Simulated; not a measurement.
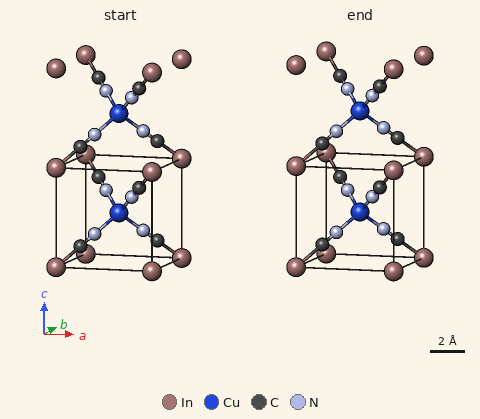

The structure of a crystal of InCuC₄N₄ (a generated structure, set up in P-43m) (coarse preliminary run) before (left) and after (right) a relaxation, at one scale.

A ball-and-stick model of the cell of the calculation, repeated 1 × 1 × 2 with one cell outlined, seen slightly off an axis.

These are results of DFT PBE, scalar-relativistic, plane waves, PAW, not measurements. Set-up: plane-wave cutoff 420 eV; k-point mesh 4 × 4 × 4; occupations gaussian; smearing width 0.1 eV; collinear spin; cell and atoms relaxed; force threshold 0.04 eV/Å; at most 70 steps.

### What changed between the two?

Over 3 accepted moves (4 points after the start) the energy falls by 0.869 eV per cell of the calculation. The largest force component goes from 2 to 0.0038 eV/Å. The pressure goes from 3.67 to 0.15 GPa. The SCF was repeated once at an unchanged geometry on a basis and grid sized afresh for the cell, which shifted the energy by 25.7 meV per cell of the calculation at most. The largest moves relative to the cell, 0.13 Å, are those of C atoms. By element the largest moves are C 0.13 Å, N 0.10 Å. Cu and In stay in place. The drawn cell changes as follows: a = b = c 5.980 → 6.081 Å (+1.7 %); the volume changes by +5.2 %. Near-neighbour distances that change, for instance: C–In 2.001 → 2.160 Å, Cu–N 2.008 → 1.943 Å, C–N 1.170 → 1.163 Å. The space group stays P-43m (No. 215). The program noted that the starting moments weren't kept.

The PBE cell relaxation behind this (10 atoms in its input) took 55 s of wall time on one thread of AMD EPYC 9R14 (Zen 4), with a peak memory of 0.62 GiB. The command was `dft run input.yaml --threads 1 --pin off --max-ram 2560MiB --backend cpu --events-out ev --progress --plain --runs-dir out`. The host was shared, and the program was a development build.
